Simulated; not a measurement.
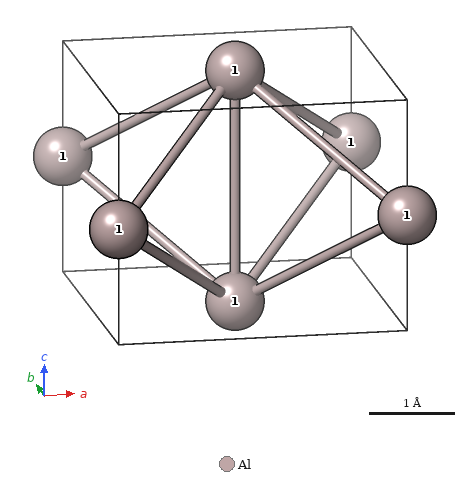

Fig. 1: The starting structure (ball-and-stick view of the cell 2 times as large as that of the calculation, set on its symmetry axes, seen slightly off an axis; atoms are numbered from 1 in the order of the input). Near neighbours in the crystal (not all of them lie inside the picture): Al has 10 Al at 2.82 to 2.83 Å.

**Geometry relaxation, with input and output: Al**

The run: geometry relaxation of Al (1 atom in the cell). Method and program: DFT, PBE, plane waves, PAW, no spin polarisation.

The structure was made by a generator, so it may or may not be a known phase. Figures and captions count atoms from 1; the log counts them from 0 in places.

## Input file
```yaml
crystal:
  lattice:
    - [-1.7367751077, 1.7367751077, 1.4093992063]
    - [1.7367751077, -1.7367751077, 1.4093992063]
    - [1.7367751077, 1.7367751077, -1.4093992063]
  atoms:
    - { symbol: Al, position: [0.5, 0.5, 0.0] }
basis:
  ecutwfc: 420
kpoints:
  mp_grid: { grid: [24, 24, 24] }
hamiltonian:
  xc: pbe
scf:
  occupations: { method: fermi_dirac, width: 0.15 }
  convergence: { dr2_threshold: 1.0e-08 }
output:
  forces: true
  eigenvalues: true
  stress: true
relax:
  adjacent_minimum: "off"
  f_tol: 0.001
  max_steps: 60
  cell: { stress_tol: 0.01 }
```

Run on 1 thread of AMD EPYC (Zen 5), 192 GiB of memory available, shared host.

Command:
```bash
dft run input.yaml --threads 1 --pin off --max-ram 3072MiB --backend cpu --events-out ev --progress --plain --runs-dir out
```

## Log
```
Warning: relax.cell: scf.convergence.dr2_threshold = 1e-8 eV is looser than the 4e-12 eV advised for a relaxation that steers and ends on the stress (1e-10 eV for each atom of the cell: 1, times the square of relax.cell.stress_tol = 0.01 GPa over its default 0.05). What an SCF threshold leaves in a stress goes as its square root, and in the free energy as the threshold itself, and one threshold admits the most on a small cell: of the crystals measured, under no hybrid functional and no lock of the moments, on runs that ended without the residual-converged pass, on stresses that held no estimate of that error, the worst erred by over 100 MPa in a component at 1e-7 eV an atom and by under 5 at 1e-10. Set scf.convergence.dr2_threshold to 4e-12 eV or tighter. The threshold is an SCF's pass mark: one that does not reach it within its budget of iterations ends unconverged, or closes short of it on a stop that the run arms, and scf.convergence.dr2_threshold's page says what that costs each kind of run
Engine: dft, x86_64-unknown-linux-gnu
Pseudopotentials: kind: paw
Pseudopotential: Al, paw, valence charge 3, recommended cutoff 420 eV (normal), Al.paw
Functional definition: PBE
  parameter kappa = 0.804
  parameter beta = 0.06672455060314922
  exchange = pbe_x(kappa = kappa, mu = beta*pi^2/3)
  correlation = pbe_c(beta = beta)
Crystal: 1 atoms, lattice volume = 17.005 Å³
Basis set: ecut = 420 eV, 333 PW (Γ), exchange–correlation on 40×40×40 points (8 copies of the dense FFT grid, shifted against one another)
Bands: 6, of which v1, the nominal top of the filled ones, is band 2 counted from 1 (1 counted from 0)
Symmetry: 16 space group operations
Space group: I4/mmm (ITA 139), of the structure as read, at distance tolerance 2.6e-5 Å
k-points: 1063 of 13824
Non-local potential: Al, projectors of the file, l = 0: 2, l = 1: 2, l = 2: 1
PAW form: soft (Blöchl's): semilocal exchange-correlation on the pseudo side does not see the compensation charge
PAW one-centre angular grid: Al, 110 points (default); XC on 64 Gauss nodes
Initial density: superposition of atomic densities (neutral atoms: chi_scale 0, normalization atom), corrected by the library's trained network
Initial wavefunctions: pseudopotential atomic-orbital guess
Functional: x = pbe(κ = 0.804, μ = 0.2195149727645171), c = pbe(β = 0.06672455060314922)
SCF iter   1: F=—  HF=-537.445511 eV  |F-HF|=—  |Δ(HF+E_count)|=         —  Δρ=1.08e-3  dr2=1.76e-4  ethr=1.77e-3  ⟨swp⟩=4.7  Hψ=53690  notcnv=0
preconditioner: auto → none  [metal: Δε(μ)=0.021 eV  Ē_g=12.963 eV  σ=0.150 eV  W_gap=0.04  n_scr=0 (ndim 8)  ℏωp=15.6 eV  f_vac=0.000  D(μ)=0.44/eV (n_scr^D=0)]
SCF iter   2: F=—  HF=-537.445499 eV  |F-HF|=—  |Δ(HF+E_count)|=   1.18e-5  Δρ=5.16e-4  dr2=3.88e-5  ethr=5.86e-6  ⟨swp⟩=1.4  Hψ=15308  notcnv=0
SCF iter   3: F=—  HF=-537.445493 eV  |F-HF|=—  |Δ(HF+E_count)|=   6.62e-6  Δρ=2.70e-5  dr2=1.30e-7  ethr=1.29e-6  ⟨swp⟩=1.0  Hψ=6263  notcnv=0
SCF iter   4: F=—  HF=-537.445493 eV  |F-HF|=—  |Δ(HF+E_count)|=   3.99e-9  Δρ=7.55e-6  dr2=9.82e-9  ethr=4.33e-9  ⟨swp⟩=1.8  Hψ=7524  notcnv=0
iter 5 did not close the SCF: its close was put off for the readings that it lacked (scf_convergence_deferred on its scf_iter line)
SCF iter   5: F=-537.445493 eV  HF=-537.445493 eV  |F-HF|=9.63e-11  |Δ(HF+E_count)|=   1.91e-9  Δρ=1.44e-6  dr2=3.56e-10  ethr=3.27e-10  ⟨swp⟩=1.0  Hψ=6263  notcnv=0
SCF iter   6: F=-537.445493 eV  HF=-537.445493 eV  |F-HF|=7.96e-13  |Δ(HF+E_count)|=  7.15e-11  Δρ=1.11e-7  dr2=2.13e-12  ethr=1.19e-11  ⟨swp⟩=2.3  Hψ=19148  notcnv=0
SCF 1 converged in 6 iterations: F = -537.445493 eV  dr2 = 2.13e-12
  greatest PAW one-centre occupation: 0.457 electrons in one spin orbital (limit 2), on the Al atom at site 0 (counted from 0), in its partial waves of l = 0
relax step   1: F+E_penalty+E_count = -537.44549285 eV  Δ(F+E_penalty+E_count) = +0.000e0 eV  max|allowed force component| = 0.000e0 eV/Å  Δτ_max = 0.0000 Å  P = +0.122 GPa  Ω = 17.005 Å³  (6 SCF iters, accepted)
Crystal: 1 atoms, lattice volume = 17.041 Å³
Initial density: handed on by an earlier stage of this run
Initial wavefunctions: those handed on with the density
iter 1 solved again at ethr=2.51e-8 eV; its pass at ethr=3.10e-3 eV (dr2=7.54e-7 eV) is discarded
SCF iter   1: F=—  HF=-537.445521 eV  |F-HF|=—  |Δ(HF+E_count)|=         —  Δρ=6.06e-5  dr2=8.01e-7  ethr=2.51e-8  ⟨swp⟩=2.2  Hψ=59754  notcnv=0
preconditioner: auto → none  [metal: Δε(μ)=0.003 eV  Ē_g=12.947 eV  σ=0.150 eV  W_gap=0.01  n_scr=0 (ndim 8)  ℏωp=15.6 eV  f_vac=0.000  D(μ)=0.44/eV (n_scr^D=0)]
SCF iter   2: F=—  HF=-537.445512 eV  |F-HF|=—  |Δ(HF+E_count)|=   9.60e-6  Δρ=2.75e-5  dr2=1.60e-7  ethr=2.51e-8  ⟨swp⟩=1.0  Hψ=6378  notcnv=0
SCF iter   3: F=-537.445512 eV  HF=-537.445512 eV  |F-HF|=7.04e-11  |Δ(HF+E_count)|=   1.13e-7  Δρ=1.23e-6  dr2=2.09e-10  ethr=3.33e-10  ⟨swp⟩=3.0  Hψ=19546  notcnv=0
SCF 2 converged in 3 iterations: F = -537.445512 eV  dr2 = 2.09e-10
relax step   2: F+E_penalty+E_count = -537.44551159 eV  Δ(F+E_penalty+E_count) = -1.874e-5 eV  max|allowed force component| = 0.000e0 eV/Å  Δτ_max = 0.0000 Å  P = -0.016 GPa  Ω = 17.041 Å³  energy of the carried Pulay correction = -1.410e-5 eV  (3 SCF iters, accepted)
Crystal: 1 atoms, lattice volume = 17.047 Å³
iter 1 solved again at ethr=3.66e-8 eV; its pass at ethr=3.10e-3 eV (dr2=1.10e-6 eV) is discarded
SCF iter   1: F=—  HF=-537.445533 eV  |F-HF|=—  |Δ(HF+E_count)|=         —  Δρ=7.22e-5  dr2=1.07e-6  ethr=3.66e-8  ⟨swp⟩=2.5  Hψ=59887  notcnv=0
preconditioner: auto → none  [metal: Δε(μ)=0.003 eV  Ē_g=12.945 eV  σ=0.150 eV  W_gap=0.00  n_scr=0 (ndim 8)  ℏωp=15.6 eV  f_vac=0.000  D(μ)=0.44/eV (n_scr^D=0)]
SCF iter   2: F=—  HF=-537.445523 eV  |F-HF|=—  |Δ(HF+E_count)|=   9.94e-6  Δρ=3.09e-5  dr2=1.89e-7  ethr=3.58e-8  ⟨swp⟩=1.0  Hψ=6378  notcnv=0
SCF iter   3: F=-537.445523 eV  HF=-537.445523 eV  |F-HF|=1.93e-10  |Δ(HF+E_count)|=   4.18e-8  Δρ=2.02e-6  dr2=4.07e-10  ethr=3.33e-10  ⟨swp⟩=3.0  Hψ=19691  notcnv=0
SCF 3 converged in 3 iterations: F = -537.445523 eV  dr2 = 4.07e-10
relax step   3: F+E_penalty+E_count = -537.44552336 eV  Δ(F+E_penalty+E_count) = -1.177e-5 eV  max|allowed force component| = 0.000e0 eV/Å  Δτ_max = 0.0000 Å  P = -0.023 GPa  Ω = 17.047 Å³  energy of the carried Pulay correction = -1.577e-5 eV  (3 SCF iters, accepted)
Crystal: 1 atoms, lattice volume = 17.043 Å³
iter 1 solved again at ethr=4.99e-9 eV; its pass at ethr=3.10e-3 eV (dr2=1.50e-7 eV) is discarded
SCF iter   1: F=—  HF=-537.445536 eV  |F-HF|=—  |Δ(HF+E_count)|=         —  Δρ=2.78e-5  dr2=1.47e-7  ethr=4.99e-9  ⟨swp⟩=2.4  Hψ=59847  notcnv=0
preconditioner: auto → none  [metal: Δε(μ)=0.007 eV  Ē_g=12.948 eV  σ=0.150 eV  W_gap=0.01  n_scr=0 (ndim 8)  ℏωp=15.6 eV  f_vac=0.000  D(μ)=0.44/eV (n_scr^D=0)]
SCF iter   2: F=—  HF=-537.445527 eV  |F-HF|=—  |Δ(HF+E_count)|=   9.84e-6  Δρ=1.24e-5  dr2=2.78e-8  ethr=4.89e-9  ⟨swp⟩=1.0  Hψ=6379  notcnv=0
SCF iter   3: F=-537.445527 eV  HF=-537.445527 eV  |F-HF|=1.07e-11  |Δ(HF+E_count)|=   9.32e-9  Δρ=8.25e-7  dr2=7.46e-11  ethr=3.33e-10  ⟨swp⟩=3.3  Hψ=13505  notcnv=0
SCF 4 converged in 3 iterations: F = -537.445527 eV  dr2 = 7.46e-11
relax step   4: F+E_penalty+E_count = -537.44552659 eV  Δ(F+E_penalty+E_count) = -3.238e-6 eV  max|allowed force component| = 0.000e0 eV/Å  Δτ_max = 0.0000 Å  P = -0.000 GPa  Ω = 17.043 Å³  energy of the carried Pulay correction = -1.393e-5 eV  (3 SCF iters, accepted)
Initial wavefunctions: pseudopotential atomic-orbital guess (no wavefunctions were taken with the density)
iter 1 solved again at ethr=4.97e-9 eV; its pass at ethr=3.10e-3 eV (dr2=1.49e-7 eV) is discarded
SCF iter   1: F=—  HF=-537.445551 eV  |F-HF|=—  |Δ(HF+E_count)|=         —  Δρ=4.37e-6  dr2=4.17e-10  ethr=4.97e-9  ⟨swp⟩=3.1  Hψ=73778  notcnv=0
SCF iter   2: F=-537.445541 eV  HF=-537.445541 eV  |F-HF|=1.19e-9  |Δ(HF+E_count)|=   9.79e-6  Δρ=2.24e-6  dr2=7.28e-11  ethr=1.39e-11  ⟨swp⟩=5.1  Hψ=30931  notcnv=0
SCF 5 converged in 2 iterations: F = -537.445541 eV  dr2 = 7.28e-11
relax step   5: F+E_penalty+E_count = -537.44554100 eV  Δ(F+E_penalty+E_count) = -1.441e-5 eV  max|allowed force component| = 0.000e0 eV/Å  Δτ_max = 0.0000 Å  P = +0.001 GPa  Ω = 17.043 Å³  stress off target by 4.72e-3 GPa  SCF on the basis re-selected at this cell (its energy is not comparable with the rows above)  (2 SCF iters)
```

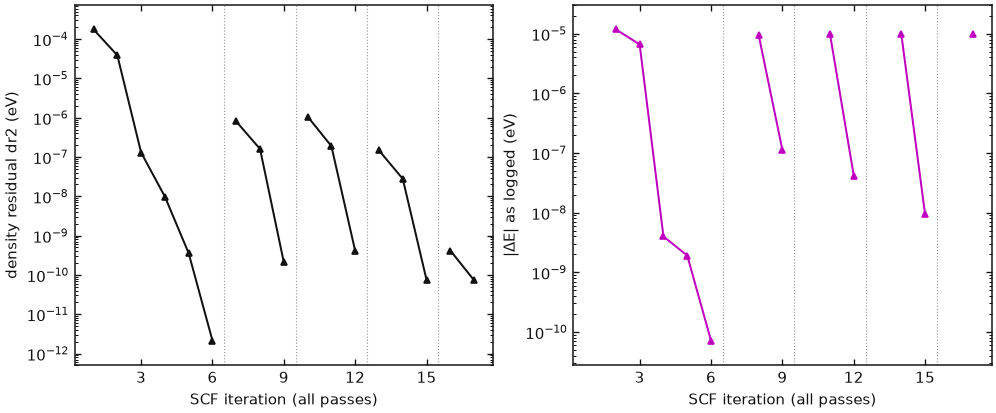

Fig. 2: Convergence of the self-consistent field: density residual dr2 and size of the energy change against the SCF iteration. The dotted lines part the SCF passes of the relaxation: geometry steps, rejected trials and re-solves on a re-selected basis. The 5 passes take 2 to 6 iterations each, 17 in all.

```
basis re-selected at this cell: Δ(F+E_penalty+E_count) = -1.441e-5 eV, ΔP = +0.001 GPa vs the last step (what re-selecting the basis moved, of the pressure what is left beyond the Pulay correction that the steps carried, after the strain that the cell walked since its last selection, with what the two solves' SCF thresholds leave and, on support functions, any second-order correction that the steps lacked; it is no measure of the basis error at this ecutwfc). This SCF's stress stands 4.72e-3 GPa from its target on what of the cell is left free (relax.cell.stress_tol is 1.00e-2 GPa) and its largest allowed force component is 0.00e0 eV/Å (relax.f_tol is 1.00e-3 eV/Å): within both
SCF converged after 2 iterations
Free energy (F): -537.445541 eV
Harris-Foulkes:  -537.445541 eV  (|F-HF|=1.19e-9)
Internal energy: -537.413140 eV  (E = F + TS)
E sigma→0 (E₀):  -537.429340 eV
Entropy (-TS):   -0.032401 eV (-32.401 meV/atom)
Fermi energy:    7.555541 eV
--- Per-component energies (eV) ---
  E_band       = 9.807049
  E_kinetic    = 22.369127
  E_local      = 9.113395  (includes V_loc(G=0)·N_el)
  E_nonlocal   = 10.441977
  E_hartree    = 0.122069
  E_xc         = -39.548995
  E_vxc        = -28.707182  (∫ρ·V_xc dr)
  E_paw        = -467.325016  (= ΣΔE_a)
  E_vpaw       = -3.654398  (= ΣTr[D̂ρ^β])
  E_aug_tail   = -0.000002  (compensation charges beyond the density's cutoff)
  E_ewald      = -72.585694
  E_smearing   = -0.032401  (= −TS)
  E_closure    = 0.000000  (closes the sum)
  Σ components = -537.445541   (vs F -537.445541, Δ=0.00e0)
--- Forces (eV/Å), atoms counted from 1 ---
  atom   1  Al     0.00000000    -0.00000000     0.00000000
  max |Σ_I F_I| component: 3.94e-31 eV/Å
--- Stress (GPa, compression-positive) ---
        0.003480      -0.000000      -0.000000
       -0.000000       0.003480      -0.000000
        0.000000      -0.000000      -0.004722
  P = ⅓ Tr σ = 0.0007 GPa (0.007 kbar)
--- Band table (eV; the first three rows and the last of 1063) ---
  k-point 0: bands = ["-3.3078", "17.6490", "19.6018", "19.6018", "20.6260", "22.9858"]
  k-point 1: bands = ["-3.2655", "16.9873", "19.5409", "19.6327", "21.2667", "22.6177"]
  k-point 2: bands = ["-3.1386", "15.6582", "19.5666", "19.7255", "22.0234", "22.2574"]
  k-point 1062: bands = ["7.6722", "7.6722", "9.0372", "9.6442", "13.9794", "15.8971"]
--- Relaxed structure (4 steps of the walk, 4 accepted, 1 SCFs on fresh bases) ---
  F+E_penalty+E_count = -537.44554100 eV   max|allowed force component| = 0.000e0 eV/Å   (the final SCF, on the basis selected at the relaxed cell)
  cell:  # Å, volume = 17.0434 Å³
    - [-1.7407470061119978, 1.7407470061119978, 1.4061291250104622]
    - [1.7407470061119978, -1.7407470061119978, 1.4061291250104622]
    - [1.7407470061119978, 1.7407470061119978, -1.4061291250104622]
  atoms:
    - { symbol: Al, position: [0.49999999999999994, 0.49999999999999994, 0.0] }
```

## Trajectory as extended XYZ (Å, eV, eV/Å), 5 frames, from step=1 to step=5
```
1
Lattice="-1.7368 1.7368 1.4094 1.7368 -1.7368 1.4094 1.7368 1.7368 -1.4094" Properties=species:S:1:pos:R:3:forces:R:3 step=1 energy=-537.44549 pressure_GPa=0.12
Al    0.0000    0.0000    1.4094    0.0000   0.0000   0.0000
1
Lattice="-1.7390 1.7390 1.4088 1.7390 -1.7390 1.4088 1.7390 1.7390 -1.4088" Properties=species:S:1:pos:R:3:forces:R:3 step=2 energy=-537.44551 pressure_GPa=-0.02
Al    0.0000    0.0000    1.4088    0.0000   0.0000   0.0000
1
Lattice="-1.7405 1.7405 1.4069 1.7405 -1.7405 1.4069 1.7405 1.7405 -1.4069" Properties=species:S:1:pos:R:3:forces:R:3 step=3 energy=-537.44552 pressure_GPa=-0.02
Al    0.0000    0.0000    1.4069    0.0000   0.0000   0.0000
1
Lattice="-1.7407 1.7407 1.4061 1.7407 -1.7407 1.4061 1.7407 1.7407 -1.4061" Properties=species:S:1:pos:R:3:forces:R:3 step=4 energy=-537.44553 pressure_GPa=-0.00
Al    0.0000    0.0000    1.4061    0.0000   0.0000   0.0000
1
Lattice="-1.7407 1.7407 1.4061 1.7407 -1.7407 1.4061 1.7407 1.7407 -1.4061" Properties=species:S:1:pos:R:3:forces:R:3 step=5 energy=-537.44554 pressure_GPa=0.00
Al    0.0000    0.0000    1.4061    0.0000   0.0000   0.0000
```

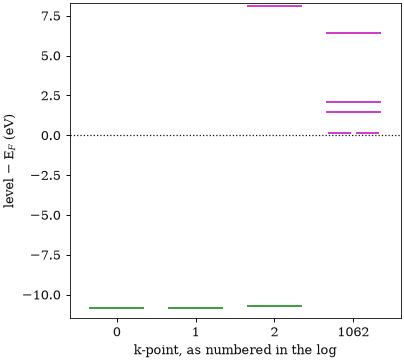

Fig. 3: Kohn–Sham levels near the Fermi level (dotted) at the few k-points that the log prints; levels within 0.02 eV of each other stand side by side. The system is metallic on the full mesh.

## Results in brief

| quantity | value |
| --- | --- |
| outcome | converged |
| space group (tolerance 0.01 Å) | I4/mmm (139) |
| electrons treated | 3 |
| free energy | −537.4455 eV |
| Fermi energy | 7.556 eV |
| gap on the k-point mesh | none (metallic) |
| pressure | 0.00 GPa |
| final volume | 17.04 Å³ |
| largest force (length of the vector) at the end | under 0.001 eV/Å |
| final cell | a = 2.835 Å, b = 2.835 Å, c = 2.835 Å, α = 104.24°, β = 104.24°, γ = 120.53° |
| wall time | 20 s |
| peak memory | 0.5 GiB |

## Remarks

Settings chosen away from the usual ones: scf.convergence.dr2_threshold set to 1e-08. Warnings of the run: the SCF threshold is looser than advised for the printed stress.
